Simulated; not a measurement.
# TlCl (model cell, started as layered BN type): phonons and vibrational spectra, part 2 of 3

How does TlCl (model cell, started as layered BN type) vibrate, and is this structure a minimum?

DFT PBEsol, scalar-relativistic, plane waves, PAW; PAW set soft_1.

So far. Step 4 (Relaxing to small forces for the phonons, k-mesh 6×6×4): The forces vanish by symmetry and the pressure is 0.000 GPa, within the tolerances set. The cell now holds 39.05 Å³/atom.

The structure was built from a prototype and need not be the compound's stable phase.

## (5) A first phonon run

The phonons are first tried on the mesh that the gap suggested.

input.yaml reads:

```yaml
crystal:
  lattice:
    - [5.3483869645, 0.0, 0.0]
    - [-2.6741934823, 4.6318389805, 0.0]
    - [0.0, 0.0, 6.3056343647]
  atoms:
    - { symbol: Tl, position: [0.3333333333, 0.6666666667, 0.25] }
    - { symbol: Tl, position: [0.6666666667, 0.3333333333, 0.75] }
    - { symbol: Cl, position: [0.6666666667, 0.3333333333, 0.25] }
    - { symbol: Cl, position: [0.3333333333, 0.6666666667, 0.75] }
kpoints:
  mp_grid: { grid: [6, 6, 4] }
hamiltonian:
  xc: pbesol
  pseudopotentials: { kind: paw, paw: { folder: soft_1 }, xc_functional: pbe }
scf:
  occupations: { method: fixed }
output:
  eigenvalues: true
phonons:
  method: dfpt
  dielectric: true
  rigid_motions: translations
  raman: true
```

Started as:

```console
dft run input.yaml --threads 4 --pin off --max-ram 10240MiB --backend cpu --events-out ev --progress --plain --runs-dir out
```

Numbers of over 12 decimals in the logs are rounded to 6 here.

Log:

```text
[...]
Crystal: 4 atoms, lattice volume = 156.209 Å³
Basis set: ecut = 420 eV, 3039 PW (Γ), exchange–correlation on 72×72×96 points (8 copies of the dense FFT grid, shifted against one another)
Bands: 24, of which v1, the nominal top of the filled ones, is band 20 counted from 1 (19 counted from 0)
Symmetry: 24 space group operations
k-points: 47 of 144 (irreducible under 2 space group operations, time reversal used)
[...]
ω (cm⁻¹)  modes    IR ((D/Å)²/amu)  static Raman (Å⁴/amu)  depolarisation
         20.62      2             0.0000                 0.0004           0.750
         32.94      1             0.0000                 0.0000               —
         58.48      1             0.0000                 0.0000               —
         94.61      2             0.0000               167.7556           0.750
        104.25      2             6.6579                 0.0000               —
        160.94      1             5.8943                 0.0000               —
[key lines of the parts left out:]
SCF converged after 10 iterations
Free energy (F): -24720.458820 eV
Fermi energy:    2.320445 eV
```

It took 3.7 min on 4 threads of Arm Neoverse V2, shared host; peak memory 2 GiB; 15 min of CPU time.

This step gave:

```
sum-rule residual before enforcement                    : 9.89e-5 eV/Å²
miss of the charge sum rule                             : 0.006093 e
estimated error of the dielectric tensor                : 0.01337
estimated error of the Born charges                     : 0.01661 e
point group                                             : 6/mmm
highest optical mode at the zone centre (no LO-TO term) : 104.2 cm⁻¹
lowest optical zone-centre mode                         : 20.62 cm⁻¹
mean high-frequency dielectric constant                 : 3.542
largest Born charge (third of the trace)                : 1.639 e
mean static dielectric constant                         : 11.02
top of the zone-centre spectrum with the field          : 160.9 cm⁻¹
```

The highest optical mode at Γ without the field comes at 104.2 cm⁻¹, but the log warns of the mesh: “the force constants stand on the 6×6×4 k-mesh, whose period is 13.13 times the interband length at k = (0.3333, 0.3333, -0.5000), direct gap 3.202 eV, under 14: take them and everything formed from them as unconverged”.

## (6) Relaxing to small forces for the phonons, k-mesh 9×9×6

The k mesh is raised to 9×9×6 since a zone-centre run on the first mesh warned that it was too coarse for the force constants, and the cell is relaxed again on it.

input.yaml, the sections that differ from step 5:

```yaml
kpoints:
  mp_grid: { grid: [9, 9, 6] }
output:
  forces: true
  stress: true
  eigenvalues: true
relax:
  adjacent_minimum: "off"
  f_tol: 0.001
  max_steps: 60
  cell: { stress_tol: 0.01 }
# crystal, hamiltonian, scf: as in step 5
# phonons: removed
```

Log:

```text
[...]
Crystal: 4 atoms, lattice volume = 156.209 Å³
Basis set: ecut = 420 eV, 3039 PW (Γ), exchange–correlation on 72×72×90 points (8 copies of the dense FFT grid, shifted against one another)
Bands: 24, of which v1, the nominal top of the filled ones, is band 20 counted from 1 (19 counted from 0)
Symmetry: 24 space group operations
[...]
k-points: 48 of 486
[...]
--- Relaxed structure (3 steps of the walk, 3 accepted, 1 SCFs on fresh bases) ---
[...]
cell:  # Å, volume = 156.1274 Å³
    - [5.349472, 2.887342545556061e-11, 0]
    - [-2.674736, 4.632779, 0]
    - [0, 0, 6.299800]
  atoms:
    - { symbol: Tl, position: [0.333333, 0.666667, 0.25] }
    - { symbol: Tl, position: [0.666667, 0.333333, 0.75] }
    - { symbol: Cl, position: [0.666667, 0.333333, 0.25] }
    - { symbol: Cl, position: [0.333333, 0.666667, 0.75] }
[key lines of the parts left out:]
SCF converged after 8 iterations
Free energy (F): -24720.460605 eV
Fermi energy:    2.326663 eV
P = ⅓ Tr σ = 0.0004 GPa (0.004 kbar)
```

Run time: 8 s. Hardware: 4 threads; peak memory 0.58 GiB.

Little changed from the start: no atom moved by 0.005 Å and no cell edge by 0.1 %.

This step gave:

```
pressure           : 3.87e-4 GPa
gap on the k-mesh  : 3.161 eV
volume per atom    : 39.03 Å³
direct gap on mesh : 3.201 eV
```

The forces vanish by symmetry and the pressure is 0.000 GPa, within the tolerances set. The cell now holds 39.03 Å³/atom.

## (7) Linear response at the zone centre

The zone centre comes first: it holds the modes that light can see, as far as symmetry allows. The response to a homogeneous field gives the Born charges and the dielectric tensor, and its change with displacement the Raman tensors.

input.yaml, the sections that differ from step 6:

```yaml
crystal:
  lattice:
    - [5.349471983, 0.0, 0.0]
    - [-2.6747359915, 4.6327786341, 0.0]
    - [0.0, 0.0, 6.2997996171]
  atoms:
    - { symbol: Tl, position: [0.3333333333, 0.6666666667, 0.25] }
    - { symbol: Tl, position: [0.6666666667, 0.3333333333, 0.75] }
    - { symbol: Cl, position: [0.6666666667, 0.3333333333, 0.25] }
    - { symbol: Cl, position: [0.3333333333, 0.6666666667, 0.75] }
output:
  eigenvalues: true
phonons:
  method: dfpt
  dielectric: true
  rigid_motions: translations
  raman: true
# kpoints, hamiltonian, scf: as in step 6
# relax: removed
```

Log:

```text
[...]
Crystal: 4 atoms, lattice volume = 156.127 Å³
Basis set: ecut = 420 eV, 3039 PW (Γ), exchange–correlation on 72×72×96 points (8 copies of the dense FFT grid, shifted against one another)
Bands: 24, of which v1, the nominal top of the filled ones, is band 20 counted from 1 (19 counted from 0)
Symmetry: 24 space group operations
k-points: 140 of 486 (irreducible under 2 space group operations, time reversal used)
[...]
SCF iter   1: F=—  HF=-24721.758517 eV  |F-HF|=—  |Δ(HF+E_count)|=         —  Δρ=3.62e-2  dr2=3.76e0  ethr=3.10e-3  ⟨swp⟩=5.0  Hψ=14047  notcnv=0  defer=243
[...]
SCF iter  10: F=-24720.460605 eV  HF=-24720.460605 eV  |F-HF|=3.09e-10  |Δ(HF+E_count)|=   3.07e-9  Δρ=1.24e-7  dr2=3.72e-11  ethr=1.00e-12  ⟨swp⟩=10.7  Hψ=23790  notcnv=0
SCF 1 converged in 10 iterations: F = -24720.460605 eV  dr2 = 3.72e-11
[...]
NSCF: frozen V_eff on 4 k-points
[...]
Bands: 21, of which v1, the nominal top of the filled ones, is band 20 counted from 1 (19 counted from 0)
k-points: 90
[...]
Eigensolver: Dense (90 Hₖ)
SCF iter   1: F=—  HF=-24720.453494 eV  |F-HF|=—  |Δ(HF+E_count)|=         —  Δρ=9.06e-5  dr2=2.29e-6  ethr=1.00e-1
[...]
SCF iter   5: F=-24720.453497 eV  HF=-24720.453497 eV  |F-HF|=8.00e-11  |Δ(HF+E_count)|=  5.09e-10  Δρ=1.20e-7  dr2=7.51e-11  ethr=2.53e-12
SCF 1 converged in 5 iterations: F = -24720.453497 eV  dr2 = 7.51e-11
[...]
SCF converged after 10 iterations
Free energy (F): -24720.460605 eV
[...]
Internal energy: -24720.460605 eV  (E = F + TS)
E sigma→0 (E₀):  -24720.460605 eV
Fermi energy:    2.326663 eV
[...]
--- Band table (eV; the first three rows and the last of 140) ---
  k-point 0: bands = [... 16 lower, 0.0967, 0.4665, 0.5502, 0.5502, 6.8492, 6.8492, 7.2580, 7.2580]
  k-point 1: bands = [... 16 lower, 0.1322, 0.5263, 0.5263, 0.7821, 6.8037, 6.8037, 7.1595, 7.1595]
  k-point 2: bands = [... 16 lower, 0.4554, 0.4554, 0.9280, 1.3441, 6.7443, 6.7443, 6.7523, 6.9515]
  k-point 139: bands = [... 16 lower, 0.6658, 0.6658, 2.1159, 2.1159, 5.5410, 5.5410, 7.1371, 7.1371]
[...]
ASR residual: 9.353e-5 → 0.000e0 eV/Å²; symmetrization residual: 1.716e-5 eV/Å²
  ASR residual per site (eV/Å²): 9.35e-5 9.35e-5 1.36e-5 1.36e-5
[...]
ε∞ (high-frequency dielectric tensor):
        3.318127     0.000000     0.000000
        0.000000     3.318127     0.000000
        0.000000     0.000000     3.996194
  ε⁰ (static dielectric tensor: ions relaxed, cell fixed):
        7.491067     0.000000    -0.000000
        0.000000     7.491067    -0.000000
       -0.000000    -0.000000    17.757907
  ε⁰ − ε∞ (ionic part):
        4.172939     0.000000    -0.000000
        0.000000     4.172939    -0.000000
       -0.000000    -0.000000    13.761713
[...]
Born effective charges Z* (e; rows j = field, columns β = displacement):
    site 0:
         1.47503   -0.00000    0.00000
         0.00000    1.47503    0.00000
         0.00000    0.00000    1.96954
    site 1:
         1.47503    0.00000    0.00000
         0.00000    1.47503    0.00000
         0.00000    0.00000    1.96954
    site 2:
        -1.47503   -0.00000    0.00000
         0.00000   -1.47503    0.00000
         0.00000    0.00000   -1.96954
    site 3:
        -1.47503    0.00000    0.00000
        -0.00000   -1.47503    0.00000
         0.00000    0.00000   -1.96954
  Z* charge neutrality: 5.336e-3 e pre-enforcement
[...]
optical modes at Γ without the LO–TO term, one row a degenerate level:
      ω (cm⁻¹)  modes    IR ((D/Å)²/amu)  static Raman (Å⁴/amu)  depolarisation
         21.24      2             0.0000                 0.0053           0.750
         33.07      1             0.0000                 0.0000               —
         59.62      1             0.0000                 0.0000               —
         76.69      1             5.9248                 0.0000               —
         94.76      2             0.0000               167.3598           0.750
        104.30      2             6.6462                 0.0000               —
  optical modes at Γ + LO–TO along q̂ = [1.0000, 0.0000, 0.0000]:
      ω (cm⁻¹)  modes    IR ((D/Å)²/amu)  static Raman (Å⁴/amu)  depolarisation
         21.24      2             0.0000                 0.0053           0.750
         33.07      1             0.0000                 0.0000               —
         59.62      1             0.0000                 0.0000               —
         76.69      1             5.9248                 0.0000               —
         94.76      2             0.0000               167.3598           0.750
        104.30      1             3.3231                 0.0000               —
        156.72      1             3.3231                 0.0000               —
  optical modes at Γ + LO–TO along q̂ = [0.0000, 1.0000, 0.0000]:
      ω (cm⁻¹)  modes    IR ((D/Å)²/amu)  static Raman (Å⁴/amu)  depolarisation
         21.24      2             0.0000                 0.0053           0.750
         33.07      1             0.0000                 0.0000               —
         59.62      1             0.0000                 0.0000               —
         76.69      1             5.9248                 0.0000               —
         94.76      2             0.0000               167.3598           0.750
        104.30      1             3.3231                 0.0000               —
        156.72      1             3.3231                 0.0000               —
  optical modes at Γ + LO–TO along q̂ = [0.0000, 0.0000, 1.0000]:
      ω (cm⁻¹)  modes    IR ((D/Å)²/amu)  static Raman (Å⁴/amu)  depolarisation
         21.24      2             0.0000                 0.0053           0.750
         33.07      1             0.0000                 0.0000               —
         59.62      1             0.0000                 0.0000               —
         94.76      2             0.0000               167.3598           0.750
        104.30      2             6.6462                 0.0000               —
        161.66      1             5.9248                 0.0000               —
```

Elapsed: 6.3 min, on 4 threads; peak memory 2.3 GiB; 24 min of CPU time.

Reading the cycles: dr2 is the Hartree energy of the density residual (eV), the measure of convergence; HF is the Harris–Foulkes estimate of the energy, which meets the free energy F at convergence.

Numbers from this step:

| Item | Value |
| --- | --- |
| sum-rule residual before enforcement | 9.35e-5 eV/Å² |
| miss of the charge sum rule | 0.005336 e |
| estimated error of the dielectric tensor | 0.01103 |
| estimated error of the Born charges | 0.01679 e |
| highest optical mode at the zone centre (no LO-TO term) | 104.3 cm⁻¹ |
| lowest optical zone-centre mode | 21.24 cm⁻¹ |
| mean high-frequency dielectric constant | 3.544 |
| largest Born charge (third of the trace) | 1.640 e |
| mean static dielectric constant | 10.91 |
| top of the zone-centre spectrum with the field | 161.7 cm⁻¹ |

Without the LO-TO term. Patterns of degenerate modes are one choice out of their space. Modes at Γ, with each element's share of the kinetic energy:

```
mode  frequency (cm⁻¹)  symmetry  Tl %  Cl %
   1               0.0  acoustic    85    15
   2               0.0  acoustic    85    15
   3               0.0  acoustic    85    15
   4              21.2       E2g    83    17
   5              21.2       E2g    83    17
   6              33.1       B1g    64    36
   7              59.6       B1g    36    64
   8              76.7       A2u    15    85
   9              94.8       E2g    17    83
  10              94.8       E2g    17    83
  11             104.3       E1u    15    85
  12             104.3       E1u    15    85
```

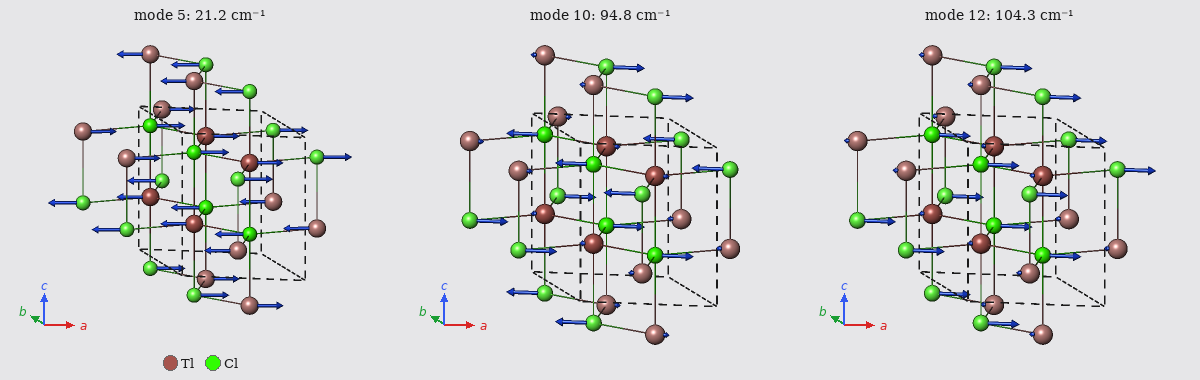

Displacement patterns of modes 5, 10 and 12 at Γ; arrows are exaggerated. 1×2×1 cells are drawn. Some periodic images of atoms are drawn too.

Optical modes at the zone centre, without and with the macroscopic field of the longitudinal modes; each column is sorted by frequency, so a row need not hold one and the same mode. Modes with and without the field, by row:

```
rank among optical modes  no field (cm⁻¹)  q along (1, 0, 0) (cm⁻¹)  q along (0, 0, 1) (cm⁻¹)
                       1             21.2                      21.2                      21.2
                       2             21.2                      21.2                      21.2
                       3             33.1                      33.1                      33.1
                       4             59.6                      59.6                      59.6
                       5             76.7                      76.7                      94.8
                       6             94.8                      94.8                      94.8
                       7             94.8                      94.8                     104.3
                       8            104.3                     104.3                     104.3
                       9            104.3                     156.7                     161.7
```

Born charge (rows field, columns displacement) (e), principal values of the symmetric part by kind of site:

```
atom  atoms with these values    low  middle   high   mean
 Tl1                        2   1.48    1.48   1.97   1.64
 Cl3                        2  -1.97   -1.48  -1.48  -1.64
```

In full for Cl3:

```
-1.48  0.00  0.00
 0.00 -1.48  0.00
 0.00  0.00 -1.97
```

High-frequency dielectric tensor:

```
3.32 0.00 0.00
0.00 3.32 0.00
0.00 0.00 4.00
```

Static dielectric tensor (ions relaxed, fixed cell):

```
 7.49  0.00  0.00
 0.00  7.49  0.00
 0.00  0.00 17.76
```

Transverse modes. Lines of the infrared spectrum (strongest = 100):

```
position (cm⁻¹)  label  relative intensity
             21    E2g                 0.0
             33    B1g                 0.0
             60    B1g                 0.0
             77    A2u                  89
             95    E2g                 0.0
            104    E1u                 100
```

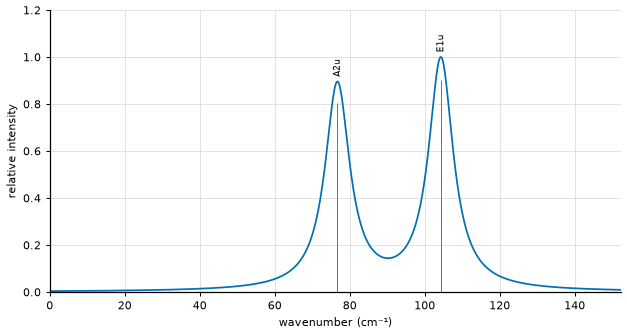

The infrared spectrum, broadened with Lorentzians of width 8 cm⁻¹; bars mark the lines.

Activity x (w_L - w)^4 (n + 1)/w, 532 nm, 300 K; modes without the macroscopic field alone. Lines of the Raman spectrum (strongest = 100):

```
position (cm⁻¹)  label  relative intensity
             21    E2g                 0.1
             33    B1g                 0.0
             60    B1g                 0.0
             77    A2u                 0.0
             95    E2g                 100
            104    E1u                 0.0
```

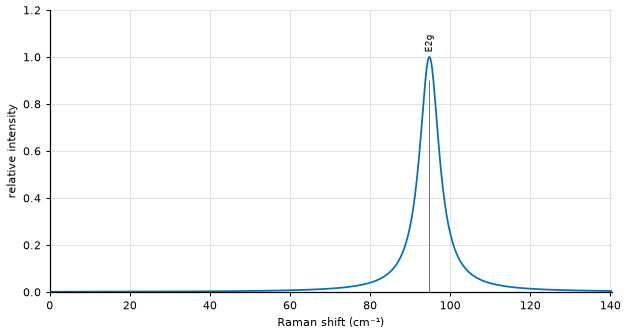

The Raman spectrum, broadened with Lorentzians of width 6 cm⁻¹; bars mark the lines.

Before it was imposed, the acoustic sum rule was missed by 9.4e-5 eV/Å² and the charge sum rule by 0.0053 e. Small misses are needed for a sound result but don't prove that mesh and cutoff are converged. Against the first mesh the highest mode moved by +0.0 cm⁻¹. The lowest optical mode is real, 21.2 cm⁻¹.

(Continued in part 3 of 3.)

[Logs are printed without paths, hosts, clocks, repeated set-up lines and the standing remarks that a program may print on its own settings, such as how far it seeks lower states.]

[Hosts, paths, dates, database ids (printed as entryN), source tags and the programs' standing remarks are cut or masked in the printed files.]
